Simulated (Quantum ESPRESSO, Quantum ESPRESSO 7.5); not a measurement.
# Ru(0001), 5 layers against a metal electrode: a series in the charge of the slab

Wanted: a table for Ru(0001), 5 layers against a metal electrode against the charge of the slab, and what can be fitted to it.

Program: Quantum ESPRESSO 7.5. Level of theory: plane-wave DFT, PBE, GBRV ultrasoft pseudopotentials. Results are calculated unless marked as measured.

## 1. The starting structure

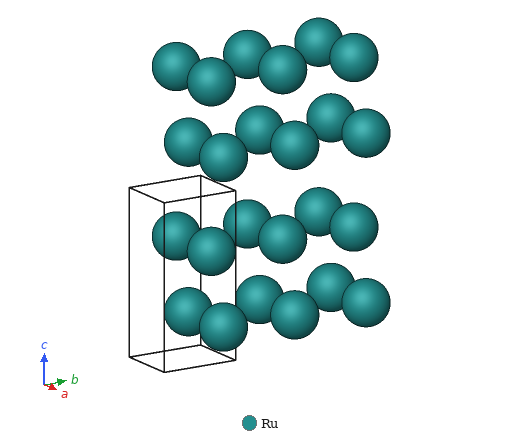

The cell as given, from the side, with the c axis up (ruthenium teal). 2×3×2 cells are drawn.

Coordinates:

```cif
data_structure
_symmetry_space_group_name_H-M 'P6_3/mmc'
_symmetry_Int_Tables_number 194
_cell_length_a 2.7000
_cell_length_b 2.7000
_cell_length_c 4.2768
_cell_angle_alpha 90.000
_cell_angle_beta 90.000
_cell_angle_gamma 120.000
_cell_volume 27.00
loop_
_atom_site_label
_atom_site_type_symbol
_atom_site_symmetry_multiplicity
_atom_site_Wyckoff_symbol
_atom_site_fract_x
_atom_site_fract_y
_atom_site_fract_z
_atom_site_occupancy
Ru1 Ru 2 c 0.33333 0.66667 0.25000 1
```

Set-up: The slab is relaxed neutral, then held. ESM with bc3: vacuum below and a metal electrode about 6 Å above the top atoms. Cold smearing of 0.02 Ry. Charges are set per cell from the starting area. The slabs take the lattice constants of the bulk relaxed by the same program.

Members 2, 3, 4.5, 6, 7 and 8 took the same steps and show in the table alone.

## 2. Relaxing cell and ions of the reference

The bulk crystal is relaxed in cell and atoms; the members are built on its lattice constants.

Input file ref.vc.in:

```
&control
  prefix = 'ref.vc'
  outdir = './out'
  pseudo_dir = './pseudo'
  nstep = 40
  forc_conv_thr = 0.0003
  calculation = 'vc-relax'
/
&system
  ibrav = 0
  nat = 2
  ntyp = 1
  ecutwfc = 50
  ecutrho = 250
  occupations = 'smearing'
  smearing = 'mv'
  degauss = 0.02
/
&electrons
  conv_thr = 1e-09
  mixing_beta = 0.4
  electron_maxstep = 120
/
&ions
/
&cell
  press_conv_thr = 0.3
/
ATOMIC_SPECIES
  Ru  101.0700  ru_pbe_v1.2.uspp.F.UPF
CELL_PARAMETERS angstrom
  2.70000000000000 0.00000000000000 0.00000000000000
  -1.35000000000000 2.33826859021798 0.00000000000000
  0.00000000000000 0.00000000000000 4.27680000000000
ATOMIC_POSITIONS crystal
  Ru  0.333333333333 0.666666666667 0.250000000000
  Ru  0.666666666667 0.333333333333 0.750000000000
K_POINTS automatic
  17 17 10 0 0 0
```

Run with:

```
$ OMP_NUM_THREADS=1 mpirun -n 4 pw.x -nk 4 -in ref.vc.in > ref.vc.out
```

What it wrote:

```text
Program PWSCF v.7.5 starts
[citation notice left out]

     Parallel version (MPI & OpenMP), running on       4 processor cores
     Number of MPI processes:                 4
     Threads/MPI process:                     1

     MPI processes distributed on     1 nodes
[...]
Current dimensions of program PWSCF are:
     Max number of different atomic species (ntypx) = 10
     Max number of k-points (npk) =  40000
     Max angular momentum in pseudopotentials (lmaxx) =  4
     Message from routine setup:
     using ibrav=0 with symmetry is DISCOURAGED, use correct ibrav instead

     K-points division:     npool     =       4
     Subspace diagonalization in iterative solution of the eigenvalue problem:
     a serial algorithm will be used

     G-vector sticks info
     --------------------
     sticks:   dense  smooth     PW     G-vecs:    dense   smooth      PW
     Sum         439     361    121                12119     8749    1581

     Using Slab Decomposition

     bravais-lattice index     =            0
     lattice parameter (alat)  =       5.1023  a.u.
     unit-cell volume          =     182.2106 (a.u.)^3
     number of atoms/cell      =            2
     number of atomic types    =            1
     number of electrons       =        32.00
     number of Kohn-Sham states=           20
     kinetic-energy cutoff     =      50.0000  Ry
     charge density cutoff     =     250.0000  Ry
     scf convergence threshold =      1.0E-09
     mixing beta               =       0.4000
     number of iterations used =            8  plain     mixing
     energy convergence thresh.=      1.0E-04
     force convergence thresh. =      3.0E-04
     press convergence thresh. =      3.0E-01
     Exchange-correlation= SLA  PW   PBE  PBE
                           (   1   4   3   4   0   0   0)
     nstep                     =           40

     celldm(1)=   5.102261  celldm(2)=   0.000000  celldm(3)=   0.000000
     celldm(4)=   0.000000  celldm(5)=   0.000000  celldm(6)=   0.000000

     crystal axes: (cart. coord. in units of alat)
               a(1) = (   1.000000   0.000000   0.000000 )
               a(2) = (  -0.500000   0.866025   0.000000 )
               a(3) = (   0.000000   0.000000   1.584000 )

     reciprocal axes: (cart. coord. in units 2 pi/alat)
               b(1) = (  1.000000  0.577350 -0.000000 )
               b(2) = (  0.000000  1.154701  0.000000 )
               b(3) = (  0.000000 -0.000000  0.631313 )

     PseudoPot. # 1 for Ru read from file:
     ./pseudo/ru_pbe_v1.2.uspp.F.UPF
     Pseudo is Ultrasoft + core correction, Zval = 16.0
     Generated by new atomic code, or converted to UPF format
     Using radial grid of  967 points,  6 beta functions with:
                l(1) =   0
                l(2) =   0
                l(3) =   1
                l(4) =   1
                l(5) =   2
                l(6) =   2
     Q(r) pseudized with  8 coefficients,  rinner =    1.300   1.300   1.300
                                                       1.300   1.300

     atomic species   valence    mass     pseudopotential
     Ru               16.00   101.07000     Ru( 1.00)

     24 Sym. Ops., with inversion, found (12 have fractional translation)

   Cartesian axes

     site n.     atom                  positions (alat units)
         1        Ru     tau(   1) = (  -0.0000000   0.5773503   0.3960000  )
         2        Ru     tau(   2) = (   0.5000000   0.2886751   1.1880000  )

     number of k points=   198  Marzari-Vanderbilt smearing, width (Ry)=  0.0200

     Number of k-points >= 100: set verbosity='high' to print them.

     Dense  grid:    12119 G-vectors     FFT dimensions: (  25,  25,  48)

     Smooth grid:     8749 G-vectors     FFT dimensions: (  24,  24,  40)

     Estimated max dynamical RAM per process >      36.50 MB

     Estimated total dynamical RAM >     137.14 MB

     Initial potential from superposition of free atoms

     starting charge      30.0000, renormalised to      32.0000

     negative rho (up, down):  1.527E-01 0.000E+00
     Starting wfcs are   26 randomized atomic wfcs

     total cpu time spent up to now is        2.5 secs

     per-process dynamical memory:    32.7 Mb

     Self-consistent Calculation

     iteration #  1     ecut=    50.00 Ry     beta= 0.40
     Davidson diagonalization with overlap
     ethr =  1.00E-02,  avg # of iterations =  2.0

     negative rho (up, down):  1.496E-01 0.000E+00

     total cpu time spent up to now is        4.9 secs

     total energy              =    -388.21047479 Ry
     estimated scf accuracy    <       2.35699489 Ry

     iteration #  2     ecut=    50.00 Ry     beta= 0.40
[...]
negative rho (up, down):  1.496E-01 0.000E+00

[...]
total energy              =    -388.49772828 Ry
     estimated scf accuracy    <       0.06292456 Ry

     iteration #  3     ecut=    50.00 Ry     beta= 0.40
[...]
negative rho (up, down):  1.492E-01 0.000E+00

[...]
total energy              =    -388.51634898 Ry
     estimated scf accuracy    <       0.00217697 Ry

     iteration #  4     ecut=    50.00 Ry     beta= 0.40
[...]
negative rho (up, down):  1.489E-01 0.000E+00

[...]
total energy              =    -388.51650841 Ry
     estimated scf accuracy    <       0.00265006 Ry

     iteration #  5     ecut=    50.00 Ry     beta= 0.40
[...]
negative rho (up, down):  1.486E-01 0.000E+00

[...]
total energy              =    -388.51712689 Ry
     estimated scf accuracy    <       0.00002028 Ry

     iteration #  6     ecut=    50.00 Ry     beta= 0.40
[...]
negative rho (up, down):  1.485E-01 0.000E+00

[...]
total energy              =    -388.51713580 Ry
     estimated scf accuracy    <       0.00000216 Ry

     iteration #  7     ecut=    50.00 Ry     beta= 0.40
[...]
negative rho (up, down):  1.485E-01 0.000E+00

[...]
total energy              =    -388.51713564 Ry
     estimated scf accuracy    <       0.00000060 Ry

     iteration #  8     ecut=    50.00 Ry     beta= 0.40
[...]
negative rho (up, down):  1.484E-01 0.000E+00

[...]
total energy              =    -388.51713571 Ry
     estimated scf accuracy    <       0.00000002 Ry

     iteration #  9     ecut=    50.00 Ry     beta= 0.40
[...]
Forces acting on atoms (cartesian axes, Ry/au):

     atom    1 type  1   force =     0.00000000    0.00000000    0.00000000
     atom    2 type  1   force =     0.00000000    0.00000000    0.00000000

     Total force =     0.000000     Total SCF correction =     0.000000

     Computing stress (Cartesian axis) and pressure

     negative rho (up, down):  1.490E-01 0.000E+00
          total   stress  (Ry/bohr**3)                   (kbar)     P=      -35.60
  -0.00022111   0.00000000   0.00000000          -32.53        0.00        0.00
   0.00000000  -0.00022111   0.00000000            0.00      -32.53        0.00
   0.00000000   0.00000000  -0.00028380            0.00        0.00      -41.75

     Energy error            =      4.0E-04 Ry
     Gradient error          =      0.0E+00 Ry/Bohr
     Cell gradient error     =      4.2E+01 kbar

     number of scf cycles    =   2
     number of bfgs steps    =   1

     enthalpy           old  =    -388.5171357180 Ry
     enthalpy           new  =    -388.5175372463 Ry

     CASE: enthalpy          _new < enthalpy          _old

     new trust radius        =       0.0120921372 bohr
     new conv_thr            =            1.0E-11 Ry

     new unit-cell volume =    185.58194 a.u.^3 (    27.50041 Ang^3 )
     density =     12.20569 g/cm^3

CELL_PARAMETERS (angstrom)
   2.720293612   0.000000000   0.000000000
  -1.360146806   2.355843374   0.000000000
   0.000000000   0.000000000   4.291181852

ATOMIC_POSITIONS (crystal)
Ru               0.3333333333        0.6666666667        0.2500000000
Ru               0.6666666667        0.3333333333        0.7500000000

[...]
NEW-OLD atomic charge density approx. for the potential
     New effective cutoffs (rho, wfc):  248.11   49.65

     negative rho (up, down):  1.488E-01 0.000E+00

     total cpu time spent up to now is       44.5 secs

     per-process dynamical memory:    45.2 Mb

     Self-consistent Calculation

     iteration #  1     ecut=    50.00 Ry     beta= 0.40
     Davidson diagonalization with overlap
     ethr =  1.00E-06,  avg # of iterations =  4.1

     Threshold (ethr) on eigenvalues was too large:
     Diagonalizing with lowered threshold

     Davidson diagonalization with overlap
     ethr =  4.79E-09,  avg # of iterations =  3.9

     negative rho (up, down):  1.487E-01 0.000E+00

     total cpu time spent up to now is       50.6 secs

     total energy              =    -388.51780690 Ry
     estimated scf accuracy    <       0.00000132 Ry

[...]
iteration #  7     ecut=    50.00 Ry     beta= 0.40
[...]
negative rho (up, down):  1.487E-01 0.000E+00

[...]
End of self-consistent calculation

     Number of k-points >= 100: set verbosity='high' to print the bands.

     the Fermi energy is    23.4055 ev

!    total energy              =    -388.51780704 Ry
     estimated scf accuracy    <          6.2E-13 Ry
     smearing contrib. (-TS)   =      -0.00017738 Ry
     internal energy E=F+TS    =    -388.51762966 Ry

     The total energy is F=E-TS. E is the sum of the following terms:
     one-electron contribution =     -67.02649768 Ry
     hartree contribution      =      56.95292520 Ry
     xc contribution           =     -51.87099945 Ry
     ewald contribution        =    -326.57305773 Ry

     convergence has been achieved in   7 iterations

     negative rho (up, down):  1.487E-01 0.000E+00

     Forces acting on atoms (cartesian axes, Ry/au):

     atom    1 type  1   force =    -0.00000000    0.00000000    0.00000000
     atom    2 type  1   force =     0.00000000   -0.00000000   -0.00000000

     Total force =     0.000000     Total SCF correction =     0.000000

     Computing stress (Cartesian axis) and pressure

     negative rho (up, down):  1.487E-01 0.000E+00
          total   stress  (Ry/bohr**3)                   (kbar)     P=       -1.42
  -0.00000442   0.00000000   0.00000000           -0.65        0.00        0.00
   0.00000000  -0.00000442   0.00000000            0.00       -0.65        0.00
   0.00000000   0.00000000  -0.00002004            0.00        0.00       -2.95

     Energy error            =      2.7E-04 Ry
     Gradient error          =      4.3E-27 Ry/Bohr
     Cell gradient error     =      2.9E+00 kbar

     number of scf cycles    =   3
     number of bfgs steps    =   2

     enthalpy           old  =    -388.5175372463 Ry
     enthalpy           new  =    -388.5178070435 Ry

     CASE: enthalpy          _new < enthalpy          _old

     new trust radius        =       0.0011358137 bohr
     new conv_thr            =            1.0E-11 Ry

     new unit-cell volume =    185.49782 a.u.^3 (    27.48794 Ang^3 )
     density =     12.21122 g/cm^3

CELL_PARAMETERS (angstrom)
   2.720244102   0.000000000   0.000000000
  -1.360122051   2.355800497   0.000000000
   0.000000000   0.000000000   4.289392952

ATOMIC_POSITIONS (crystal)
Ru               0.3333333333        0.6666666667        0.2500000000
Ru               0.6666666667        0.3333333333        0.7500000000

[...]
NEW-OLD atomic charge density approx. for the potential
     New effective cutoffs (rho, wfc):  248.31   49.69

     negative rho (up, down):  1.487E-01 0.000E+00

     total cpu time spent up to now is       65.4 secs

     per-process dynamical memory:    45.2 Mb

[...]
!    total energy              =    -388.51780788 Ry
[...]
Total force =     0.000000     Total SCF correction =     0.000000
[...]
Self-consistent Calculation

     iteration #  1     ecut=    50.00 Ry     beta= 0.40
     Davidson diagonalization with overlap
     ethr =  1.00E-06,  avg # of iterations =  9.5

     negative rho (up, down):  1.510E-01 0.000E+00

     total cpu time spent up to now is       86.9 secs

     total energy              =    -388.14652602 Ry
     estimated scf accuracy    <       2.51555206 Ry

[...]
iteration # 12     ecut=    50.00 Ry     beta= 0.40
[...]
negative rho (up, down):  1.487E-01 0.000E+00

[...]
End of self-consistent calculation

     Number of k-points >= 100: set verbosity='high' to print the bands.

     the Fermi energy is    23.4188 ev

!    total energy              =    -388.51782082 Ry
     estimated scf accuracy    <          7.6E-12 Ry
     smearing contrib. (-TS)   =      -0.00017950 Ry
     internal energy E=F+TS    =    -388.51764132 Ry

     The total energy is F=E-TS. E is the sum of the following terms:
     one-electron contribution =     -66.95692043 Ry
     hartree contribution      =      56.93258652 Ry
     xc contribution           =     -51.87214627 Ry
     ewald contribution        =    -326.62116114 Ry

     convergence has been achieved in  12 iterations

     negative rho (up, down):  1.487E-01 0.000E+00

     Forces acting on atoms (cartesian axes, Ry/au):

     atom    1 type  1   force =     0.00000000   -0.00000000    0.00000000
     atom    2 type  1   force =    -0.00000000    0.00000000   -0.00000000

     Total force =     0.000000     Total SCF correction =     0.000000

     Computing stress (Cartesian axis) and pressure

     negative rho (up, down):  1.487E-01 0.000E+00
          total   stress  (Ry/bohr**3)                   (kbar)     P=        0.07
   0.00000140   0.00000000  -0.00000000            0.21        0.00       -0.00
   0.00000000   0.00000140   0.00000000            0.00        0.21        0.00
  -0.00000000   0.00000000  -0.00000138           -0.00        0.00       -0.20

[...]
=------------------------------------------------------------------------------=
   JOB DONE.
=------------------------------------------------------------------------------=
```

Wall time 1.9 min (4 MPI ranks of Intel Xeon at 2.70GHz, shared host); peak memory 0.34 GiB.

Relaxation path:

```
step  energy less that of the first step (eV)  largest force (eV/Å)  volume (Å³)
   1                                   0.0000                0.0000        27.00
   2                                  -0.0055                0.0000        27.81
   3                                  -0.0091                0.0000        27.50
   4                                  -0.0091                0.0000        27.49
   5                                  -0.0093                0.0000        27.49
```

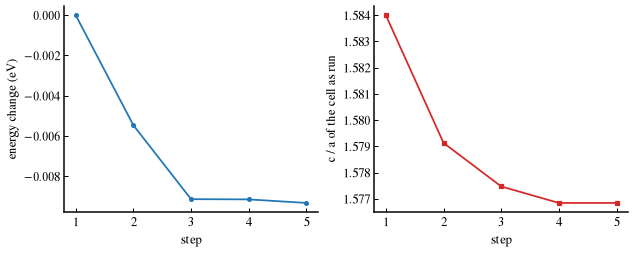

Energy and cell shape along the relaxation.

```
conventional cell, symmetrised  before  after  change
                         a (Å)   2.700  2.720  +0.7 %
                         b (Å)   2.700  2.720  +0.7 %
                         c (Å)   4.277  4.289  +0.3 %
              volume (Å³/atom)   13.50  13.74  +1.8 %
```

Final coordinates:

```cif
data_structure
_symmetry_space_group_name_H-M 'P 1'
_symmetry_Int_Tables_number 1
_cell_length_a 2.7202
_cell_length_b 2.7202
_cell_length_c 4.2894
_cell_angle_alpha 90.000
_cell_angle_beta 90.000
_cell_angle_gamma 120.000
_cell_volume 27.49
loop_
_atom_site_label
_atom_site_type_symbol
_atom_site_fract_x
_atom_site_fract_y
_atom_site_fract_z
_atom_site_occupancy
Ru1 Ru 0.33333 0.66667 0.25000 1
Ru2 Ru 0.66667 0.33333 0.75000 1
```

 The last row is no step: it is a fresh SCF in the final cell with a new plane-wave basis, -0 meV from the row before.

Read from the output:

| Quantity | Value |
| --- | --- |
| free energy | -5286.0542 eV |
| Fermi energy | 23.42 eV |

(Part 1 of 4 ends here.)

[Logs are printed without paths, hosts, clocks, repeated set-up lines and the standing remarks that a program may print on its own settings, such as how far it seeks lower states.]

[Hosts, paths, dates, database ids (printed as entryN), source tags and the programs' standing remarks are cut or masked in the printed files.]

[Maps of the electrostatic potential energy from the unnamed code leave out the sawtooth potential of an applied field or a dipole correction, so their vacuum need not be flat; planar profiles and work functions include it.]
